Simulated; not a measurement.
**Run report: Cu, geometry relaxation**

The run: geometry relaxation of Cu (Fm-3m, 1 atom in the cell). Method and program: DFT, PBE, PAW with the program's default frozen-core files, scalar-relativistic, no spin polarisation.

The structure was built on a prototype by a generator; it need not be a known phase. It belongs to a series of runs on one base structure; here: bulk cell relaxed.

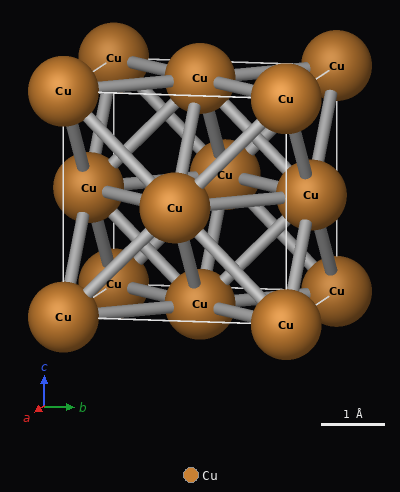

**Figure 1.** The structure as given in the input (ball-and-stick view of the cell 4 times as large as that of the calculation, set on its symmetry axes, seen slightly off an axis). Near neighbours in the crystal (not all of them lie inside the picture): Cu has 12 Cu at 2.57 Å.

**Input file**
```yaml
crystal:
  lattice:
    - [0.0, 1.8145933008, 1.8145933008]
    - [1.8145933008, 0.0, 1.8145933008]
    - [1.8145933008, 1.8145933008, 0.0]
  atoms:
    - { symbol: Cu, position: [0.0, 0.0, 0.0] }
kpoints:
  mp_grid: { grid: [20, 20, 20] }
scf:
  occupations: { method: fermi_dirac, width: 0.1 }
hamiltonian:
  xc: pbe
  pseudopotentials: { kind: paw }
output:
  forces: true
  stress: true
  write_density: true
  write_potential: true
  elf: true
  volumetric_format: npy
relax:
  f_tol: 0.005
  max_steps: 40
  cell: {}
```

Run on 2 threads of Intel Xeon (Sapphire Rapids), 64 GiB of memory available, shared host.

Launch command:
```bash
dft run input.yaml --threads 2 --pin off --max-ram 4096MiB --backend cpu --events-out ev --progress --plain --runs-dir out
```

**Output**
```
Engine: dft, x86_64-unknown-linux-gnu
Pseudopotentials: kind: paw
Pseudopotential: Cu, paw, valence charge 19, recommended cutoff 420 eV (normal), Cu.paw
Functional definition: PBE
  parameter kappa = 0.804
  parameter beta = 0.06672455060314922
  exchange = pbe_x(kappa = kappa, mu = beta*pi^2/3)
  correlation = pbe_c(beta = beta)
Crystal: 1 atoms, lattice volume = 11.950 Å³
Basis set: ecut = 420 eV, 259 PW (Γ), exchange–correlation on 36×36×36 points (8 copies of the dense FFT grid, shifted against one another)
Bands: 14, of which v1, the nominal top of the filled ones, is band 10 counted from 1 (9 counted from 0)
Symmetry: 48 space group operations
Space group: Fm-3m (ITA 225), of the structure as read, at distance tolerance 2.3e-5 Å
k-points: 256 of 8000
Non-local potential: Cu, projectors of the file, l = 0: 3, l = 1: 2, l = 2: 3, l = 3: 1
PAW form: soft (Blöchl's): semilocal exchange-correlation on the pseudo side does not see the compensation charge
PAW one-centre angular grid: Cu, 590 points (default); XC on 64 Gauss nodes
Initial density: superposition of atomic densities (neutral atoms: chi_scale 0, normalization atom), corrected by the library's trained network
Initial wavefunctions: pseudopotential atomic-orbital guess
Functional: x = pbe(κ = 0.804, μ = 0.2195149727645171), c = pbe(β = 0.06672455060314922)
SCF iter   1: F=—  HF=-6625.179758 eV  |F-HF|=—  |Δ(HF+E_count)|=         —  Δρ=7.39e-4  dr2=1.78e-5  ethr=1.77e-3  ⟨swp⟩=5.2  Hψ=17820  notcnv=0
preconditioner: auto → none  [metal: Δε(μ)=0.064 eV  Ē_g=16.909 eV  σ=0.100 eV  W_gap=0.16  n_scr=0 (ndim 8)  ℏωp=35.6 eV  f_vac=0.000  D(μ)=0.29/eV (n_scr^D=0)]
SCF iter   2: F=—  HF=-6625.179884 eV  |F-HF|=—  |Δ(HF+E_count)|=   1.26e-4  Δρ=3.74e-4  dr2=4.29e-6  ethr=9.36e-8  ⟨swp⟩=3.1  Hψ=9117  notcnv=0
SCF iter   3: F=—  HF=-6625.179898 eV  |F-HF|=—  |Δ(HF+E_count)|=   1.37e-5  Δρ=9.70e-5  dr2=3.93e-7  ethr=2.26e-8  ⟨swp⟩=2.0  Hψ=4977  notcnv=0
iter 4 did not close the SCF: its close was put off for the readings that it lacked (scf_convergence_deferred on its scf_iter line)
SCF iter   4: F=-6625.179898 eV  HF=-6625.179898 eV  |F-HF|=7.53e-8  |Δ(HF+E_count)|=   1.88e-7  Δρ=2.77e-5  dr2=2.07e-8  ethr=2.07e-9  ⟨swp⟩=2.0  Hψ=4989  notcnv=0
iter 5 did not close the SCF: its close was put off for the readings that it lacked (scf_convergence_deferred on its scf_iter line)
SCF iter   5: F=-6625.179898 eV  HF=-6625.179898 eV  |F-HF|=5.81e-10  |Δ(HF+E_count)|=   7.85e-8  Δρ=2.05e-6  dr2=1.25e-10  ethr=1.09e-10  ⟨swp⟩=2.0  Hψ=4730  notcnv=0
SCF iter   6: F=-6625.179898 eV  HF=-6625.179898 eV  |F-HF|=1.00e-11  |Δ(HF+E_count)|=  1.93e-10  Δρ=1.36e-7  dr2=1.42e-12  ethr=1.00e-12  ⟨swp⟩=4.0  Hψ=17052  notcnv=0
SCF 1 converged in 6 iterations: F = -6625.179898 eV  dr2 = 1.42e-12
  greatest PAW one-centre occupation: 1.000 electrons in one spin orbital (limit 2), on the Cu atom at site 0 (counted from 0), in its partial waves of l = 0
relax step   1: F+E_penalty+E_count = -6625.17989800 eV  Δ(F+E_penalty+E_count) = +0.000e0 eV  max|allowed force component| = 0.000e0 eV/Å  Δτ_max = 0.0000 Å  P = +0.095 GPa  Ω = 11.950 Å³  (6 SCF iters, dr2 threshold 1.00e-7 eV, accepted)
Crystal: 1 atoms, lattice volume = 11.954 Å³
Initial density: handed on by an earlier stage of this run
Initial wavefunctions: those handed on with the density
iter 1 solved again at ethr=6.60e-9 eV; its pass at ethr=3.10e-3 eV (dr2=1.25e-6 eV) is discarded
SCF iter   1: F=—  HF=-6625.179898 eV  |F-HF|=—  |Δ(HF+E_count)|=         —  Δρ=1.29e-4  dr2=1.27e-6  ethr=6.60e-9  ⟨swp⟩=1.8  Hψ=21079  notcnv=0
preconditioner: auto → none  [metal: Δε(μ)=0.064 eV  Ē_g=16.905 eV  σ=0.100 eV  W_gap=0.16  n_scr=0 (ndim 8)  ℏωp=35.6 eV  f_vac=0.000  D(μ)=0.29/eV (n_scr^D=0)]
SCF iter   2: F=—  HF=-6625.179897 eV  |F-HF|=—  |Δ(HF+E_count)|=   1.11e-6  Δρ=9.96e-6  dr2=7.88e-9  ethr=6.60e-9  ⟨swp⟩=2.2  Hψ=4877  notcnv=0
iter 3 did not close the SCF: its close was put off for the readings that it lacked (scf_convergence_deferred on its scf_iter line)
SCF iter   3: F=-6625.179897 eV  HF=-6625.179897 eV  |F-HF|=3.10e-9  |Δ(HF+E_count)|=   9.87e-9  Δρ=7.03e-6  dr2=4.98e-9  ethr=4.15e-11  ⟨swp⟩=2.5  Hψ=5847  notcnv=0
iter 4 did not close the SCF: its close was put off for the readings that it lacked (scf_convergence_deferred on its scf_iter line)
SCF iter   4: F=-6625.179897 eV  HF=-6625.179897 eV  |F-HF|=4.00e-11  |Δ(HF+E_count)|=   1.29e-9  Δρ=7.75e-7  dr2=1.80e-11  ethr=2.62e-11  ⟨swp⟩=2.1  Hψ=4995  notcnv=0
iter 5 did not close the SCF: its close was put off for the readings that it lacked (scf_convergence_deferred on its scf_iter line)
SCF iter   5: F=-6625.179897 eV  HF=-6625.179897 eV  |F-HF|=9.09e-13  |Δ(HF+E_count)|=  5.64e-11  Δρ=2.94e-8  dr2=8.87e-14  ethr=1.00e-12  ⟨swp⟩=1.0  Hψ=3594  notcnv=0
SCF iter   6: F=-6625.179897 eV  HF=-6625.179897 eV  |F-HF|=0.00e0  |Δ(HF+E_count)|=    0.00e0  Δρ=2.72e-9  dr2=1.59e-16  ethr=1.00e-12  ⟨swp⟩=3.1  Hψ=12812  notcnv=0
SCF 2 converged in 6 iterations: F = -6625.179897 eV  dr2 = 1.59e-16
relax step   2: F+E_penalty+E_count = -6625.17989670 eV  Δ(F+E_penalty+E_count) = +1.302e-6 eV  max|allowed force component| = 0.000e0 eV/Å  Δτ_max = 0.0000 Å  P = +0.047 GPa  Ω = 11.954 Å³  energy of the carried Pulay correction = -3.100e-6 eV  (6 SCF iters, accepted)
Initial wavefunctions: pseudopotential atomic-orbital guess (no wavefunctions were taken with the density)
iter 1 solved again at ethr=2.51e-10 eV; its pass at ethr=3.10e-3 eV (dr2=4.78e-8 eV) is discarded
SCF iter   1: F=—  HF=-6625.179899 eV  |F-HF|=—  |Δ(HF+E_count)|=         —  Δρ=4.95e-7  dr2=1.14e-11  ethr=2.51e-10  ⟨swp⟩=4.1  Hψ=30988  notcnv=0
preconditioner: auto → none  [metal: Δε(μ)=0.064 eV  Ē_g=16.904 eV  σ=0.100 eV  W_gap=0.16  n_scr=0 (ndim 8)  ℏωp=35.6 eV  f_vac=0.000  D(μ)=0.29/eV (n_scr^D=0)]
iter 2 did not close the SCF: its close was put off for the readings that it lacked (scf_convergence_deferred on its scf_iter line)
SCF iter   2: F=-6625.179898 eV  HF=-6625.179898 eV  |F-HF|=4.55e-12  |Δ(HF+E_count)|=   8.52e-7  Δρ=3.15e-7  dr2=2.50e-12  ethr=1.00e-12  ⟨swp⟩=1.8  Hψ=4353  notcnv=0
iter 3 did not close the SCF: its close was put off for the readings that it lacked (scf_convergence_deferred on its scf_iter line)
SCF iter   3: F=-6625.179898 eV  HF=-6625.179898 eV  |F-HF|=1.82e-12  |Δ(HF+E_count)|=  9.09e-13  Δρ=1.28e-7  dr2=8.18e-13  ethr=1.00e-12  ⟨swp⟩=1.0  Hψ=3584  notcnv=0
iter 4 did not close the SCF: its close was put off for the readings that it lacked (scf_convergence_deferred on its scf_iter line)
SCF iter   4: F=-6625.179898 eV  HF=-6625.179898 eV  |F-HF|=1.82e-12  |Δ(HF+E_count)|=  2.73e-12  Δρ=4.94e-8  dr2=1.29e-13  ethr=1.00e-12  ⟨swp⟩=1.0  Hψ=3584  notcnv=0
iter 5 did not close the SCF: its close was put off for the readings that it lacked (scf_convergence_deferred on its scf_iter line)
SCF iter   5: F=-6625.179898 eV  HF=-6625.179898 eV  |F-HF|=1.82e-12  |Δ(HF+E_count)|=  9.09e-13  Δρ=9.22e-10  dr2=6.26e-17  ethr=1.00e-12  ⟨swp⟩=1.0  Hψ=3584  notcnv=0
SCF iter   6: F=-6625.179898 eV  HF=-6625.179898 eV  |F-HF|=0.00e0  |Δ(HF+E_count)|=  1.82e-12  Δρ=1.60e-9  dr2=1.66e-16  ethr=1.00e-12  ⟨swp⟩=2.1  Hψ=10171  notcnv=0
SCF 3 converged in 6 iterations: F = -6625.179898 eV  dr2 = 1.66e-16
relax step   3: F+E_penalty+E_count = -6625.17989815 eV  Δ(F+E_penalty+E_count) = -1.456e-6 eV  max|allowed force component| = 0.000e0 eV/Å  Δτ_max = 0.0000 Å  P = +0.047 GPa  Ω = 11.954 Å³  stress off target by 4.69e-2 GPa  SCF on the basis re-selected at this cell (its energy is not comparable with the rows above)  (6 SCF iters)
```

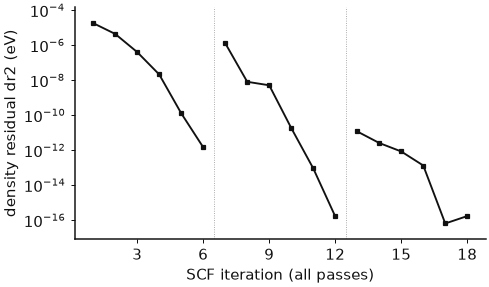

**Figure 2.** Convergence of the self-consistent field: density residual dr2 against the SCF iteration. The dotted lines part the SCF passes of the relaxation: geometry steps, rejected trials and re-solves on a re-selected basis. The passes take 6, 6 and 6 iterations.

```
basis re-selected at this cell: Δ(F+E_penalty+E_count) = -1.456e-6 eV, ΔP = +0.000 GPa vs the last step (what re-selecting the basis moved, of the pressure what is left beyond the Pulay correction that the steps carried, after the strain that the cell walked since its last selection, with what the two solves' SCF thresholds leave and, on support functions, any second-order correction that the steps lacked; it is no measure of the basis error at this ecutwfc). This SCF's stress stands 4.69e-2 GPa from its target on what of the cell is left free (relax.cell.stress_tol is 5.00e-2 GPa) and its largest allowed force component is 0.00e0 eV/Å (relax.f_tol is 5.00e-3 eV/Å): within both
SCF converged after 6 iterations
Free energy (F): -6625.179898 eV
Harris-Foulkes:  -6625.179898 eV  (|F-HF|=0.00e0)
Internal energy: -6625.170274 eV  (E = F + TS)
E sigma→0 (E₀):  -6625.175086 eV
Entropy (-TS):   -0.009624 eV (-9.624 meV/atom)
Fermi energy:    16.510314 eV
--- Per-component energies (eV) ---
  E_band       = -363.641552
  E_kinetic    = 299.797014
  E_local      = -4072.573518  (includes V_loc(G=0)·N_el)
  E_nonlocal   = 389.887095
  E_hartree    = 1793.348393
  E_xc         = -89.485312
  E_vxc        = -115.473911  (∫ρ·V_xc dr)
  E_paw        = -1662.949383  (= ΣΔE_a)
  E_vpaw       = -451.975264  (= ΣTr[D̂ρ^β])
  E_aug_tail   = 0.000244  (compensation charges beyond the density's cutoff)
  E_ewald      = -3283.194807
  E_smearing   = -0.009624  (= −TS)
  E_closure    = -0.000000  (closes the sum)
  Σ components = -6625.179898   (vs F -6625.179898, Δ=0.00e0)
--- Forces (eV/Å), atoms counted from 1 ---
  atom   1  Cu     0.00000000     0.00000000    -0.00000000
  max |Σ_I F_I| component: 1.23e-32 eV/Å
--- Stress (GPa, compression-positive) ---
        0.046948      -0.000000       0.000000
       -0.000000       0.046948      -0.000000
        0.000000      -0.000000       0.046948
  P = ⅓ Tr σ = 0.0469 GPa (0.469 kbar)
--- Band table (eV; the first three rows and the last of 256) ---
  k-point 0: bands = ["-96.0380", "-53.3528", "-53.3528", "-53.3528", "7.1908", "13.5431", "13.5431", "13.5431", "14.3608", "14.3608", "39.0177", "41.4252", "41.4252", "41.4252"]
  k-point 1: bands = ["-96.0377", "-53.3553", "-53.3531", "-53.3531", "7.2814", "13.5238", "13.5605", "13.5605", "14.3538", "14.3538", "38.4884", "40.2509", "41.1222", "41.1222"]
  k-point 2: bands = ["-96.0367", "-53.3625", "-53.3542", "-53.3542", "7.5506", "13.4701", "13.6070", "13.6070", "14.3383", "14.3383", "36.4030", "39.6876", "40.5341", "40.5341"]
  k-point 255: bands = ["-96.0207", "-53.4211", "-53.4211", "-53.3926", "12.4349", "13.0349", "13.0349", "14.3185", "15.0691", "22.6421", "22.6421", "24.7512", "25.1465", "44.4885"]
--- Relaxed structure (2 steps of the walk, 2 accepted, 1 SCFs on fresh bases) ---
  F+E_penalty+E_count = -6625.17989815 eV   max|allowed force component| = 0.000e0 eV/Å   (the final SCF, on the basis selected at the relaxed cell)
  cell:  # Å, volume = 11.9541 Å³
    - [5.573063160979552e-36, 1.8147994276295953, 1.8147994276295953]
    - [1.8147994276295953, 4.378835340769648e-36, 1.8147994276295953]
    - [1.8147994276295953, 1.8147994276295953, 3.9807594006996804e-36]
  atoms:
    - { symbol: Cu, position: [0.0, 0.0, 0.0] }
```

**File v_z.tsv**
```
# z_ang	v_es[eV]	v_tot[eV]
# format = dft-planar-average/11
# xc	pbe
# density_cutoff_ev	1680
# datasets	Cu=:simpson_from_first_knot:soft
# lattice	0.000000000	1.814799428	1.814799428
# lattice	1.814799428	0.000000000	1.814799428
# lattice	1.814799428	1.814799428	0.000000000
# sites	1
# site	29	0.000000000	0.000000000	0.000000000
0.000000	-7.246781e-1	-1.506693e1
0.142584	-2.870614e-1	-1.447355e1
0.285168	1.027600e0	-1.271894e1
0.427752	3.205001e0	-9.896957e0
0.570336	6.120595e0	-6.238350e0
0.712921	9.425080e0	-2.179601e0
0.855505	1.254740e1	1.633129e0
0.998089	1.492302e1	4.556119e0
1.140673	1.625124e1	6.238177e0
1.283257	1.662963e1	6.741793e0
1.425841	1.625124e1	6.238177e0
1.568425	1.492302e1	4.556119e0
1.711009	1.254740e1	1.633129e0
1.853593	9.425080e0	-2.179601e0
1.996178	6.120595e0	-6.238350e0
2.138762	3.205001e0	-9.896957e0
2.281346	1.027600e0	-1.271894e1
2.423930	-2.870614e-1	-1.447355e1
```

**Trajectory as extended XYZ (Å, eV, eV/Å), 3 frames, from step=1 to step=3**
```
1
Lattice="0.0000 1.8146 1.8146 1.8146 0.0000 1.8146 1.8146 1.8146 0.0000" Properties=species:S:1:pos:R:3:forces:R:3 step=1 energy=-6625.17990 pressure_GPa=0.09
Cu    0.0000    0.0000    0.0000    0.0000   0.0000   0.0000
1
Lattice="0.0000 1.8148 1.8148 1.8148 0.0000 1.8148 1.8148 1.8148 0.0000" Properties=species:S:1:pos:R:3:forces:R:3 step=2 energy=-6625.17990 pressure_GPa=0.05
Cu    0.0000    0.0000    0.0000    0.0000   0.0000   0.0000
1
Lattice="0.0000 1.8148 1.8148 1.8148 0.0000 1.8148 1.8148 1.8148 0.0000" Properties=species:S:1:pos:R:3:forces:R:3 step=3 energy=-6625.17990 pressure_GPa=0.05
Cu    0.0000    0.0000    0.0000    0.0000   0.0000   0.0000
```

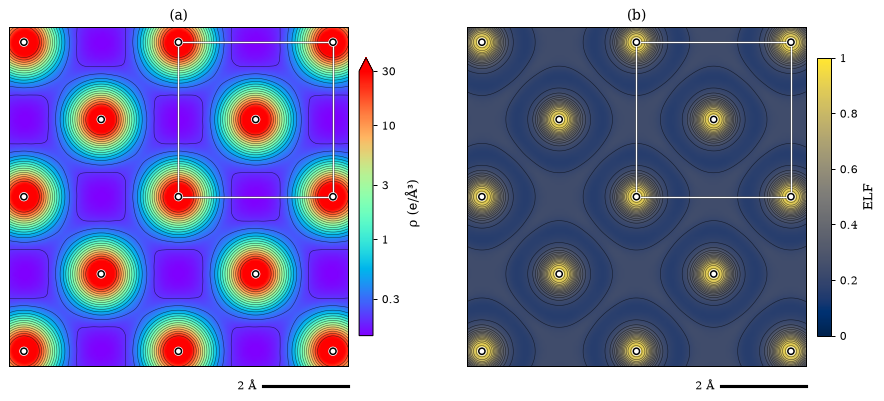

**Figure 3.** (a) valence pseudo-density; (b) electron localisation function on the (010) plane of the conventional cell. Circles mark the nuclei in the plane (Cu). Atoms in the plane: Cu. Cu–Cu (2.57 Å): ρ at the midpoint is about 0.26 e/Å³; the ELF is about 0.20 at the midpoint; no shared electron pair. Away from the nuclei the density in this plane falls to 0.14 e/Å³ at its lowest. The strong features right at Cu lie inside the PAW spheres (semicore, d or f shells) and say nothing about bonding. Core electrons are frozen (PAW), so the fields are smoothed inside the atomic spheres.

**Results in brief**

| quantity | value |
| --- | --- |
| outcome | converged |
| space group (tolerance 0.01 Å) | Fm-3m (225) |
| electrons treated | 19 |
| free energy | −6625.1799 eV |
| Fermi energy | 16.510 eV |
| pressure | 0.05 GPa |
| final volume | 11.95 Å³ |
| largest force (length of the vector) at the end | under 0.001 eV/Å |
| final cell | a = 2.567 Å, b = 2.567 Å, c = 2.567 Å, α = 60.00°, β = 60.00°, γ = 60.00° |
| wall time | 3.2 s (CPU time 5.7 s) |
| peak memory | 0.37 GiB |
